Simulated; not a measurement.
# TaGe4: the cost of one run

Method: DFT PBE, scalar-relativistic, plane waves, PAW.

### Step 1. The structure to begin with

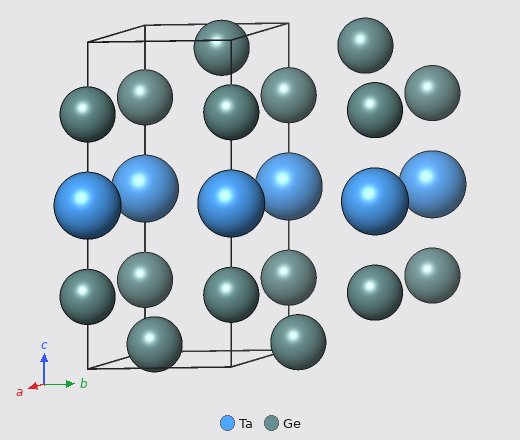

The starting structure, seen slightly off an axis (tantalum blue, germanium teal). 1×2×1 cells are drawn. Atoms on the faces are drawn again on the opposite ones.

Coordinates:

```
Ta Ge
1.0
     3.66045    0.00000    0.00000
    -1.83022    3.17004    0.00000
     0.00000    0.00000    8.33988
Ta Ge
1 4
Direct
  0.00000 0.00000 0.50000
  0.00000 0.00000 0.77917
  0.00000 0.00000 0.22083
  0.33333 0.66667 0.94388
  0.66667 0.33333 0.05612
```

The cell is invented: random cell by space group and Wyckoff sites (P-3m1, No. 164). Its size is a rough estimate.

### Step 2. A first look at the guess

File input.yaml:

```yaml
crystal:
  lattice:
    - [3.66044907, 0.0, 0.0]
    - [-1.83022453, 3.17004188, 0.0]
    - [0.0, 0.0, 8.33987971]
  atoms:
    - { symbol: Ta, position: [0.0, 0.0, 0.5] }
    - { symbol: Ge, position: [0.0, 0.0, 0.77917416] }
    - { symbol: Ge, position: [0.0, 0.0, 0.22082584] }
    - { symbol: Ge, position: [0.33333333, 0.66666667, 0.94387867] }
    - { symbol: Ge, position: [0.66666667, 0.33333333, 0.05612133] }
basis:
  ecutwfc: 420
kpoints:
  mp_grid: { grid: [6, 6, 2] }
hamiltonian:
  xc: pbe
scf:
  occupations: { method: gaussian, width: 0.1 }
  lower_state_search: "off"
output:
  forces: true
  stress: true
  eigenvalues: true
```

Launch:

```bash
$ dft run input.yaml --threads 1 --pin off --max-ram 2560MiB --backend cpu --events-out ev --progress --plain --runs-dir out
```

Q: Estimate wall time and peak memory on 1 thread of Arm Neoverse V2, shared host.

About 3.8 s, with a peak of 0.36 GiB.
